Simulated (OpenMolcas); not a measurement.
**A workflow on AlO (SMILES [O]=[Al])**

Wanted: the energy (UHF/STO-3G), then a single-point energy (CASSCF(3,3)/STO-3G), then the energy (CASPT2(3,3)/STO-3G), then a single-point energy (SC-NEVPT2(3,3)/STO-3G), then the energy (MRCI(3,3)/STO-3G) of AlO. 

Program for the calculation: OpenMolcas 26.06.

3 further runs of the same task are left out: 1 that didn't finish, 2 set aside as unsound or not needed.

## (1) Starting point

AlO: 2 atoms, total charge 0, spin state doublet. As SMILES, `[O]=[Al]`. The O1–Al2 distance was set to 4.050 Å, away from the relaxed value.

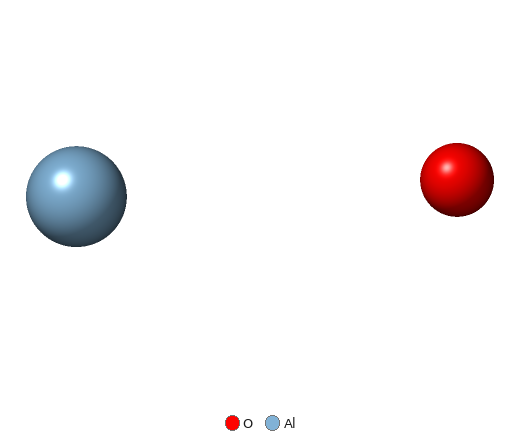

The structure, seen from a chosen angle (oxygen red, aluminium light blue).

## (2) The energy at UHF/STO-3G (run 1)

Input file mol.xyz:

```xyz
2

O      0.000000     0.000000    -2.454730
Al     0.000000     0.000000     1.594970
```

Input file step1.inp:

```
* AlO Hartree-Fock

&GATEWAY
 BASLIB = $CurrDir
 COORD = mol.xyz
 BASIS = STO-3G
 GROUP = NoSym

&SEWARD

&SCF
 UHF
 SPIN = 2
 SCRAMBLE = 0.25
 PRORBITALS = 1 1
```

The basis set STO-3G is read from a file made from the Basis Set Exchange's data (not shown).

Started as:

```bash
$ export MOLCAS_MEM=1860
$ pymolcas step1.inp > step1.log
```

The program printed:

```text
--- Start Module: gateway ---
[...]
--- Stop Module: gateway /rc=_RC_ALL_IS_WELL_ ---
--- Start Module: seward ---
[...]
      Basis functions           14
--- Stop Module: seward /rc=_RC_ALL_IS_WELL_ ---
--- Start Module: scf ---
[...]
       Convergence after  59 Iterations
[...]
::    Total SCF energy                               -312.6153138282
[...]
      Total spin, S                                     0.9138651415
[...]
      Total electronic charge=   21.000000
      Total            charge=   -0.000000
[...]
      Dipole Moment (debye):
      Origin of the operator (angstrom)=    0.0000    0.0000    0.0878
                   X= -5.8693E-06               Y= -1.6745E-05               Z=  2.3561E-02           Total=  2.3561E-02
      Quadrupole Moment (debye*angstrom):
[...]
--- Stop Module: scf /rc=_RC_ALL_IS_WELL_ ---
[...]
```

Run time: 2.7 s. Hardware: 1 thread of Arm Neoverse V1, shared host; peak memory 0.37 GiB.

## (3) A single-point energy at CASSCF(3,3)/STO-3G (run 2)

mol.xyz is that of step 2.

Input file step2.input:

```
>>> EXPORT MOLCAS_PRINT=2
&GATEWAY
BASLIB=$CurrDir
COORD=mol.xyz
BASIS=STO-3G
GROUP=NoSym
&SEWARD
&RASSCF
FILEORB=$CurrDir/step1.UnaOrb
SPIN=2
NACTEL=3 0 0
INACTIVE=9
RAS2=3
ORBLISTING=Nothing
```

The basis set STO-3G is read from a file made from the Basis Set Exchange's data (not shown).

Started as:

```bash
$ export MOLCAS_MEM=1860
$ pymolcas step2.input > step2.log
```

The program printed:

```text
--- Start Module: gateway ---
[...]
--- Stop Module: gateway /rc=_RC_ALL_IS_WELL_ ---
--- Start Module: seward ---
[...]
      Basis functions           14
--- Stop Module: seward /rc=_RC_ALL_IS_WELL_ ---
--- Start Module: rasscf ---
[...]
      Number of active orbitals                  3
[...]
      Spin quantum number                      0.5
[...]
      Active orbitals                            3
[...]
      Number of CSFs                             8
[...]
      Number of root(s) required                 1
[...]
      Convergence after  7 iterations
[...]
      printout of CI-coefficients larger than  0.05 for root  1
      energy=    -312.662784
      conf/sym  111     Coeff  Weight
             1  2u0   0.62842 0.39491
             4  udu   0.43209 0.18670
             6  uud   0.24947 0.06223
             8  0u2   0.59679 0.35616
      Natural orbitals and occupation numbers for root  1
      sym 1:   1.038751   1.000000   0.961249
      ************************************************************************************************************************
      *                                                    Final results                                                     *
[...]
::    RASSCF root number  1 Total energy:   -312.66278424
[...]
      Total electronic charge=   21.000000
      Total            charge=   -0.000000
[...]
      Dipole Moment (debye):
      Origin of the operator (angstrom)=    0.0000    0.0000    0.0878
                   X=  1.1896E-06               Y=  5.9150E-06               Z=  2.3579E-02           Total=  2.3579E-02
      Quadrupole Moment (debye*angstrom):
[...]
--- Stop Module: rasscf /rc=_RC_ALL_IS_WELL_ ---
[...]
```

Wall time 1.7 s (1 thread of Arm Neoverse V1, shared host); peak memory 0.37 GiB.

## (4) The energy at CASPT2(3,3)/STO-3G (run 3)

mol.xyz is that of step 3.

Input file step3.input:

```
* AlO CASPT2
&GATEWAY
BasLib
$CurrDir
Coord
mol.xyz
Basis
STO-3G
Group
NoSym
&SEWARD
&RASSCF
FileOrb
$CurrDir/step2.RasOrb
Spin
2
Nactel
3 0 0
Inactive
9
Ras2
3
OrbListing
Nothing
&CASPT2
Imaginary
0.1
Frozen
6
```

The basis set STO-3G is read from a file made from the Basis Set Exchange's data (not shown).

Started as:

```bash
$ export MOLCAS_MEM=1860
$ pymolcas step3.input > step3.log
```

The program printed:

```text
--- Start Module: gateway ---
[...]
--- Stop Module: gateway /rc=_RC_ALL_IS_WELL_ ---
[...]
      Basis functions           14
[...]
--- Start Module: rasscf ---
[...]
      Number of active orbitals                  3
[...]
      Spin quantum number                      0.5
[...]
      Active orbitals                            3
[...]
      Number of CSFs                             8
[...]
      Number of root(s) required                 1
[...]
      Convergence after  4 iterations
[...]
      printout of CI-coefficients larger than  0.05 for root  1
      energy=    -312.662784
      conf/sym  111     Coeff  Weight
             1  2u0   0.62842 0.39491
             4  udu   0.43209 0.18670
             6  uud   0.24947 0.06223
             8  0u2   0.59679 0.35616
      Natural orbitals and occupation numbers for root  1
      sym 1:   1.038751   1.000000   0.961249
      ************************************************************************************************************************
      *                                                    Final results                                                     *
[...]
::    RASSCF root number  1 Total energy:   -312.66278424
[...]
      Total electronic charge=   21.000000
      Total            charge=   -0.000000
[...]
      Dipole Moment (debye):
      Origin of the operator (angstrom)=    0.0000    0.0000    0.0878
                   X= -4.8532E-07               Y=  6.1136E-06               Z=  2.3575E-02           Total=  2.3575E-02
      Quadrupole Moment (debye*angstrom):
[...]
--- Stop Module: rasscf /rc=_RC_ALL_IS_WELL_ ---
--- Start Module: caspt2 ---
[...]
 ###    WARNING: User changed nr of frozen orbitals.                         ###
 ###############################################################################
[...]
      E2 (Variational):          -0.0141914176
      Total energy:            -312.6769756587
[...]
      Reference weight:           0.98927
[...]
::    CASPT2 Root  1     Total energy:   -312.67697566
[...]
--- Stop Module: caspt2 /rc=_RC_ALL_IS_WELL_ ---
[...]
```

Wall time 1.7 s (1 thread of Arm Neoverse V1, shared host); peak memory 0.37 GiB.

## (5) The energy at SC-NEVPT2(3,3)/STO-3G (run 4)

mol.xyz is that of step 4.

Input file step4.inp:

```
&GATEWAY
BasLib = $CurrDir
Coord = mol.xyz
Basis = STO-3G
Group = NoSym
&SEWARD
&RASSCF
FileOrb = $CurrDir/step2.RasOrb
Spin = 2
Nactel = 3 0 0
Inactive = 9
Ras2 = 3
OrbListing = Nothing
&CASPT2
SC-NEVPT2
Frozen = 6
```

The basis set STO-3G is read from a file made from the Basis Set Exchange's data (not shown).

Started as:

```bash
$ export MOLCAS_MEM=1860
$ pymolcas step4.inp > step4.log
```

The program printed:

```text
--- Start Module: gateway ---
[...]
--- Stop Module: gateway /rc=_RC_ALL_IS_WELL_ ---
[...]
      Basis functions           14
[...]
--- Start Module: rasscf ---
[...]
      Number of active orbitals                  3
[...]
      Spin quantum number                      0.5
[...]
      Active orbitals                            3
[...]
      Number of CSFs                             8
[...]
      Number of root(s) required                 1
[...]
      Convergence after  4 iterations
[...]
      printout of CI-coefficients larger than  0.05 for root  1
      energy=    -312.662784
      conf/sym  111     Coeff  Weight
             1  2u0   0.62842 0.39491
             4  udu   0.43209 0.18670
             6  uud   0.24947 0.06223
             8  0u2   0.59679 0.35616
      Natural orbitals and occupation numbers for root  1
      sym 1:   1.038751   1.000000   0.961249
      ************************************************************************************************************************
      *                                                    Final results                                                     *
[...]
::    RASSCF root number  1 Total energy:   -312.66278424
[...]
      Total electronic charge=   21.000000
      Total            charge=   -0.000000
[...]
      Dipole Moment (debye):
      Origin of the operator (angstrom)=    0.0000    0.0000    0.0878
                   X= -4.8532E-07               Y=  6.1136E-06               Z=  2.3575E-02           Total=  2.3575E-02
      Quadrupole Moment (debye*angstrom):
[...]
--- Stop Module: rasscf /rc=_RC_ALL_IS_WELL_ ---
--- Start Module: caspt2 ---
[...]
 ###    WARNING: User changed nr of frozen orbitals.                         ###
 ###############################################################################
[...]
      E2 (Variational):          -0.0141840883
[...]
      E2 (Variational):          -0.0141840883
      Total energy:            -312.6769683294
[...]
      Reference weight:           0.98915
[...]
::    SC-NEVPT2 Root  1     Total energy:   -312.67696833
[...]
--- Stop Module: caspt2 /rc=_RC_ALL_IS_WELL_ ---
[...]
```

It took 1.7 s on 1 thread of Arm Neoverse V1, shared host; peak memory 0.37 GiB.

## (6) The energy at MRCI(3,3)/STO-3G (run 5)

mol.xyz is that of step 5.

Input file step5.inp:

```
* AlO MRCI

&GATEWAY
  BasLib = $CurrDir
  Coord = mol.xyz
  Basis = STO-3G
  Group = NoSym

&SEWARD

&RASSCF
  FileOrb = $CurrDir/step2.RasOrb
  Spin = 2
  Nactel = 3 0 0
  Inactive = 9
  Ras2 = 3
  OrbListing = Nothing

&MOTRA
  LumOrb
  Frozen = 6

&GUGA
  Electrons = 9
  Spin = 2
  Inactive = 3
  Active = 3
  CIAll = 1

&MRCI
  SDCI
```

The basis set STO-3G is read from a file made from the Basis Set Exchange's data (not shown).

Started as:

```bash
$ export MOLCAS_MEM=1860
$ pymolcas step5.inp > step5.log
```

The program printed:

```text
--- Start Module: gateway ---
[...]
--- Stop Module: gateway /rc=_RC_ALL_IS_WELL_ ---
[...]
      Basis functions           14
[...]
      Number of active orbitals                  3
[...]
      Spin quantum number                      0.5
[...]
      Active orbitals                            3
[...]
      Number of CSFs                             8
[...]
      Number of root(s) required                 1
[...]
      Convergence after  4 iterations
[...]
      printout of CI-coefficients larger than  0.05 for root  1
      energy=    -312.662784
      conf/sym  111     Coeff  Weight
             1  2u0   0.62842 0.39491
             4  udu   0.43209 0.18670
             6  uud   0.24947 0.06223
             8  0u2   0.59679 0.35616
      Natural orbitals and occupation numbers for root  1
      sym 1:   1.038751   1.000000   0.961249
      ************************************************************************************************************************
      *                                                    Final results                                                     *
[...]
::    RASSCF root number  1 Total energy:   -312.66278424
[...]
      Dipole Moment (debye):
      Origin of the operator (angstrom)=    0.0000    0.0000    0.0878
                   X= -4.8532E-07               Y=  6.1136E-06               Z=  2.3575E-02           Total=  2.3575E-02
      Quadrupole Moment (debye*angstrom):
[...]
      *** WARNING: Default frozen orbitals is overwritten by user input.
      *** Default values:   3
[...]
--- Start Module: guga ---
[...]
--- Stop Module: guga /rc=_RC_ALL_IS_WELL_ ---
--- Start Module: mrci ---
[...]
       (But an ACPF correction will be computed)
       USE THE DEFAULT ACPF G-VALUE GFAC=  0.22222222222222221
[...]
                      CI ENERGY:  -312.68836051
[...]
                ACPF CORRECTION:    -0.00070446
[...]
      Total electronic charge=   21.000000
      Total            charge=   -0.000000
[...]
     ACPF CORRECTION:     -0.00070446
[...]
  CI State   1     Total energy:   -312.68836051     QDav:     -0.00091292     QACPF:     -0.00070446
[...]
--- Stop Module: mrci /rc=_RC_ALL_IS_WELL_ ---
[...]
```

It took 1.8 s on 1 thread of Arm Neoverse V1, shared host; peak memory 0.37 GiB.

## (7) Summary of results

| quantity | value |
| --- | --- |
| run 1, UHF/STO-3G: total energy | -312.61531 Eh |
| run 1, UHF/STO-3G: dipole moment | 0.02 D |
| run 1, UHF/STO-3G: HOMO energy (highest over α and β) | 0.52 eV |
| run 1, UHF/STO-3G: LUMO energy (lowest over α and β) | 9.11 eV |
| run 1, UHF/STO-3G: ⟨S²⟩ | 1.749 |
| run 2, CASSCF(3,3)/STO-3G: total energy | -312.66278 Eh |
| run 2, CASSCF(3,3)/STO-3G: dipole moment (CASSCF density) | 0.02 D |
| run 3, CASPT2(3,3)/STO-3G: total energy | -312.67698 Eh |
| run 3, CASPT2(3,3)/STO-3G: dipole moment (CASSCF density) | 0.02 D |
| run 4, SC-NEVPT2(3,3)/STO-3G: total energy | -312.67697 Eh |
| run 4, SC-NEVPT2(3,3)/STO-3G: dipole moment (CASSCF density) | 0.02 D |
| run 5, MRCI(3,3)/STO-3G: total energy | -312.68836 Eh |
| run 5, MRCI(3,3)/STO-3G: dipole moment (CASSCF density) | 0.02 D |

**Reading.** ⟨S²⟩ (run 1, UHF/STO-3G) is 1.75 where a pure doublet has 0.75: the reference is spin-contaminated. The run (run 1, UHF/STO-3G) may have ended on a state above the lowest.
